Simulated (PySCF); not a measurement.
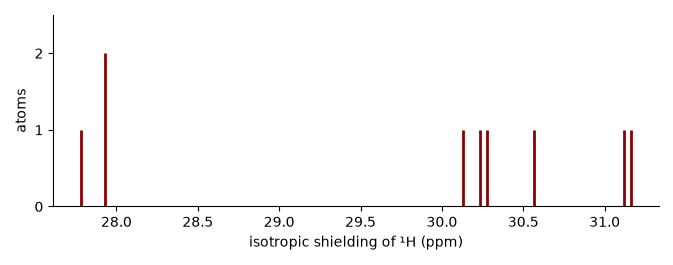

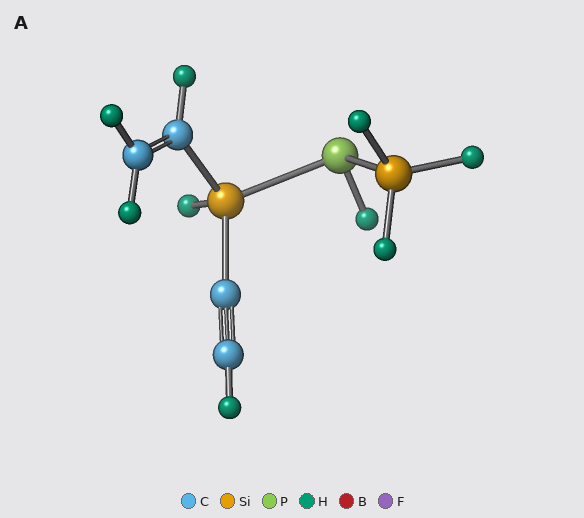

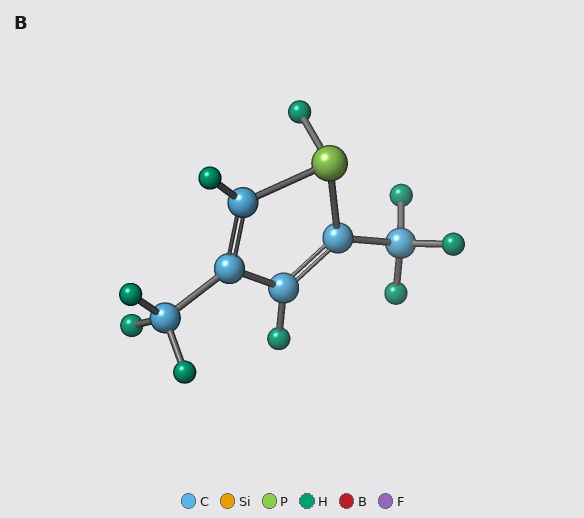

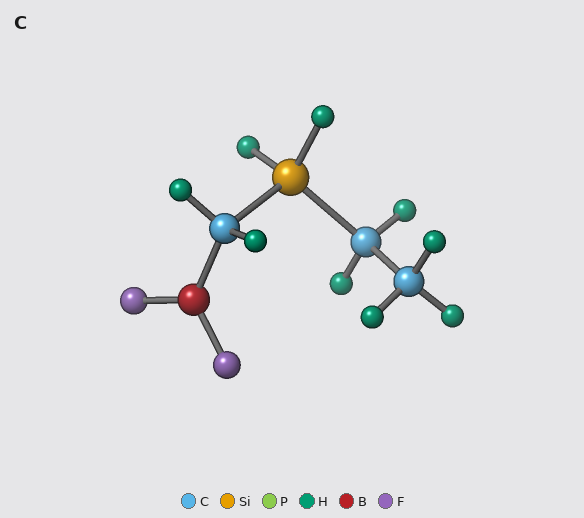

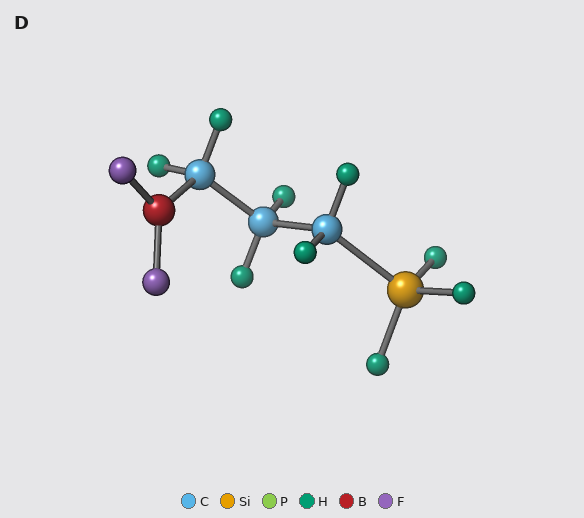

The sticks are computed shieldings of one of the molecules, for one fixed geometry (GFN2-xTB) with near-equal lines merged to their mean. Low shielding means a high chemical shift. Method: GIAO PBE0/pcSseg-1 NMR shielding, non-relativistic, gas phase (PySCF 2.14.0).

Match the spectrum to a structure.

Answer. D, `FB(F)CCC[SiH3]`. Its 9 H atoms give lines at 27.78, 27.93 (2 atoms), 30.13, 30.23, 30.28, 30.56, 31.12, 31.16 ppm.

The geometry is semi-empirical. Around B, P, Si such bond lengths and angles can be off by a tenth of an ångström or more and by several degrees, and values that hang on the shape move with them.

Run times: 4 timed runs behind this (PBE0/pcSseg-1 NMR shielding; inputs of 16 atoms) took 24 to 44 s of wall time each, on one thread of Arm Neoverse V1. The hosts were shared with other jobs, which can slow a run.
